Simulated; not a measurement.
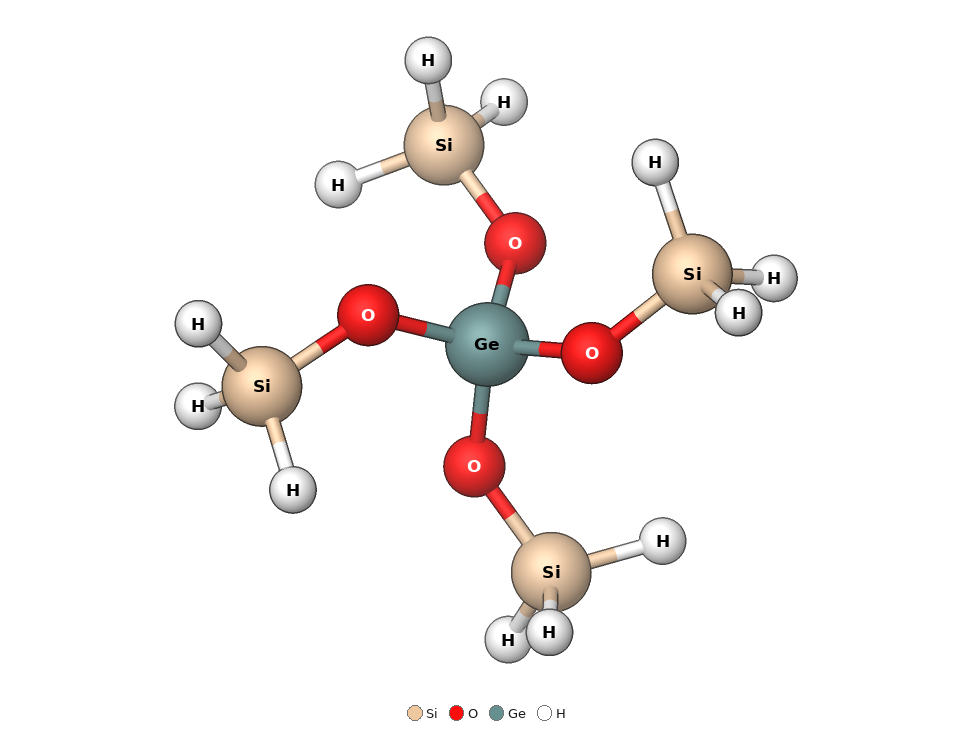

The structure as it stands in the input.

Input file:

```yaml
crystal:
  periodic: [false, false, false]
  atoms:
    - {symbol: Si, position_ang: [0.023987, -2.729716, 1.488702]}
    - {symbol: O, position_ang: [0.578219, -1.232138, 1.079735]}
    - {symbol: Ge, position_ang: [-0.006325, 0.000083, 0.001736]}
    - {symbol: O, position_ang: [1.330884, 0.597660, -0.934671]}
    - {symbol: Si, position_ang: [2.865826, 0.052185, -1.186765]}
    - {symbol: O, position_ang: [-0.703958, 1.326884, 0.882080]}
    - {symbol: Si, position_ang: [-0.191735, 2.859397, 1.207825]}
    - {symbol: O, position_ang: [-1.230528, -0.692099, -1.020194]}
    - {symbol: Si, position_ang: [-2.721764, -0.179713, -1.500661]}
    - {symbol: H, position_ang: [0.261997, -3.690076, 0.381377]}
    - {symbol: H, position_ang: [0.775858, -3.155694, 2.692928]}
    - {symbol: H, position_ang: [-1.430187, -2.683849, 1.790891]}
    - {symbol: H, position_ang: [3.702196, 0.284476, 0.018074]}
    - {symbol: H, position_ang: [2.858719, -1.399609, -1.503457]}
    - {symbol: H, position_ang: [3.413837, 0.815477, -2.333063]}
    - {symbol: H, position_ang: [1.218745, 2.850252, 1.675300]}
    - {symbol: H, position_ang: [-1.072570, 3.393100, 2.273759]}
    - {symbol: H, position_ang: [-0.298037, 3.709514, -0.005055]}
    - {symbol: H, position_ang: [-2.667247, 1.234594, -1.953216]}
    - {symbol: H, position_ang: [-3.138472, -1.052585, -2.623768]}
    - {symbol: H, position_ang: [-3.694144, -0.297543, -0.384557]}
basis:
  gaussian: {orbitals: def2-SVP}
hamiltonian: {xc: {name: revPBE}}
md: {timestep: 0.5 fs, n_steps: 30, ensemble: nve, temperature: 300, initial_velocities: maxwell_boltzmann, seed: 29}
```

Command:

```sh
dft run in.yaml --threads 4 --pin off --events-out ev --progress --plain --max-ram 66560MiB --backend cuda --devices 0, --max-vram 37GiB
```

What the program printed (its end):

```
mean field -96380.45786192 eV, -3541.9164974047 hartree, gradient 2.1e-5 eV, S^2 0.000000; 1 other end points of the search recorded, 0 dependent functions left out
the calculation of the forces begins
reference -96380.45793741 eV, -3541.9165001790 hartree; 66, 66 occupied and 154, 154 virtual orbitals, 2403 factors
md step    30: t =    15.00 fs  T =   299.5 K  F+E_penalty+E_count = -96380.45786192 eV  E_kin = 0.735599 eV  conserved = -96379.72226268 eV  (33 SCF iters)
Total energy: -96380.45793741 eV, -3541.9165001790 hartree
Atom 0 at     0.009880    -2.759412     1.554041 Å, force     0.370803     0.519461    -0.564615 eV/Å
Atom 1 at     0.601423    -1.230958     1.088875 Å, force     0.227204    -0.209498     0.364052 eV/Å
Atom 2 at     0.003636    -0.001655    -0.023318 Å, force    -1.055639    -0.140798     1.027472 eV/Å
Atom 3 at     1.306834     0.602251    -0.991331 Å, force     0.960352     0.180550    -0.371458 eV/Å
Atom 4 at     2.914017     0.069661    -1.197885 Å, force    -0.174033     0.504642    -0.076584 eV/Å
Atom 5 at    -0.817110     1.300679     0.891160 Å, force     0.399889     1.066084    -0.143148 eV/Å
Atom 6 at    -0.176507     2.885239     1.250201 Å, force    -0.188621    -1.436704     0.136428 eV/Å
Atom 7 at    -1.239656    -0.768313    -1.004335 Å, force    -0.511164     0.205844    -0.537257 eV/Å
Atom 8 at    -2.742090    -0.138388    -1.529782 Å, force     0.418201    -0.554142     0.279346 eV/Å
Atom 9 at     0.234375    -3.664483     0.391516 Å, force    -0.132219    -0.336286    -0.107817 eV/Å
Atom 10 at     0.853676    -3.210833     2.683425 Å, force     0.128506    -0.104986     0.367540 eV/Å
Atom 11 at    -1.425118    -2.678690     1.928250 Å, force    -0.306652    -0.076857     0.127486 eV/Å
Atom 12 at     3.788815     0.413141    -0.040851 Å, force     0.039681     0.154669     0.222908 eV/Å
Atom 13 at     3.091734    -1.369961    -1.456314 Å, force    -0.192998    -0.602603    -0.053151 eV/Å
Atom 14 at     3.302677     0.811227    -2.412597 Å, force     0.345959     0.235721    -0.345210 eV/Å
Atom 15 at     1.191441     2.658108     1.768072 Å, force     0.581758     0.127076    -0.056301 eV/Å
Atom 16 at    -0.908853     3.410775     2.426197 Å, force    -0.464373     0.210124     0.070583 eV/Å
Atom 17 at    -0.189876     3.810020     0.081964 Å, force    -0.086082     0.100392    -0.162341 eV/Å
Atom 18 at    -2.702489     1.189629    -2.195699 Å, force     0.213991     0.307949    -0.128236 eV/Å
Atom 19 at    -3.210234    -1.163175    -2.484027 Å, force    -0.247948    -0.230242    -0.366372 eV/Å
Atom 20 at    -3.666579    -0.069388    -0.377084 Å, force    -0.326618     0.079608     0.316673 eV/Å
Dipole moment:     0.053305     0.096554    -0.002992 e Å
```

The calculation finished and met its thresholds.

Cost: the calculation behind this (21 atoms in its input) needed 2.1 min (wall time) on one NVIDIA H100 GPU, with 4 threads of AMD EPYC 7R13. The host and GPU were shared, and the program was a development build.
